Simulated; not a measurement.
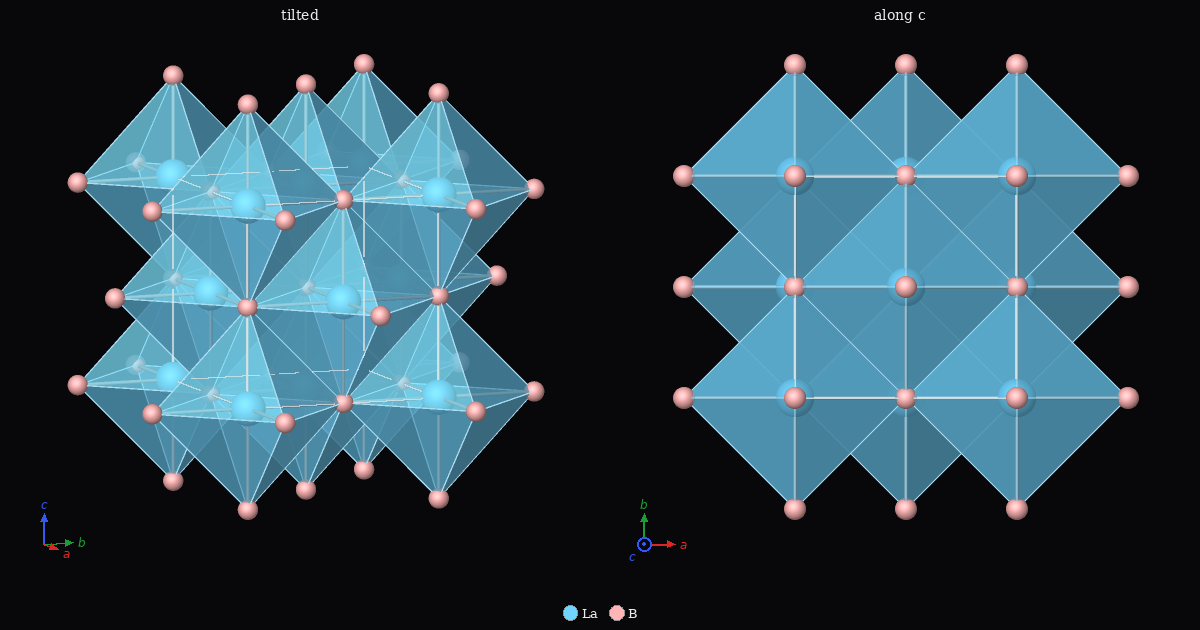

Drawn in the polyhedral manner and seen slightly off an axis and along the c axis. One conventional unit cell is outlined, and atoms on its boundary appear in each equivalent place. Some atoms of the next cells are drawn as well. Cell: a = 5.67 Å, b = 5.67 Å, c = 5.67 Å, α = 90.00°, β = 90.00°, γ = 90.00°.

Provenance: a structure type filled with these elements by a generator (whether the compound takes this form wasn't checked). Earlier steps of the study, as a rule a relaxation of our own, may have changed the cell and positions, so they can lie some per cent off the listed ones. It went into a calculation with the program.

Describe the crystal.

The solid is LaB. The atoms follow space group Fm-3m (No. 225); the Bravais lattice is face-centred cubic. Among the common structure types it is rock salt (NaCl type). Cell content 4 La, 4 B; Z = 4. The polyhedra are LaB6 octahedra; they share corners and edges. La is coordinated by six B in an octahedral arrangement at about 2.8 Å. B is coordinated by six La in an octahedral arrangement at about 2.8 Å.

Run with DFT PBE, scalar-relativistic, plane waves, PAW and these settings: plane-wave cutoff 420 eV, k-points about 0.11 Å⁻¹ apart, Gaussian smearing of 0.1 eV, no spin polarisation.

Predict the gap.

A metal: bands cross the Fermi level.

What does a Bader analysis give?

La +1.28 e; B -1.28 e.

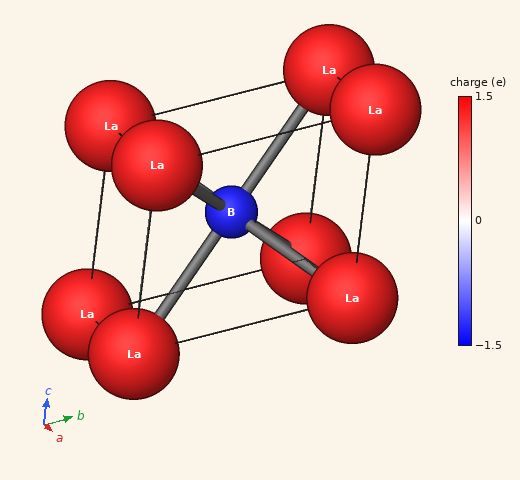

The atoms coloured by those charges. The run's cell of 2 atoms is drawn, so axes and origin can differ from the first picture.

Is this the optimised geometry for these settings?

Yes. All forces vanish to within 0.01 eV/Å. The pressure is 0.0 GPa, close to zero.

Run time: the PBE single point behind this (2 atoms in its input) took 34 s on one thread of Arm Neoverse N1, with a peak memory of 0.4 GiB. Command: `dft run input.yaml --threads 1 --pin off --max-ram 2560MiB --backend cpu --events-out ev --progress --plain --runs-dir out`. The host was shared, and the program was a development build.
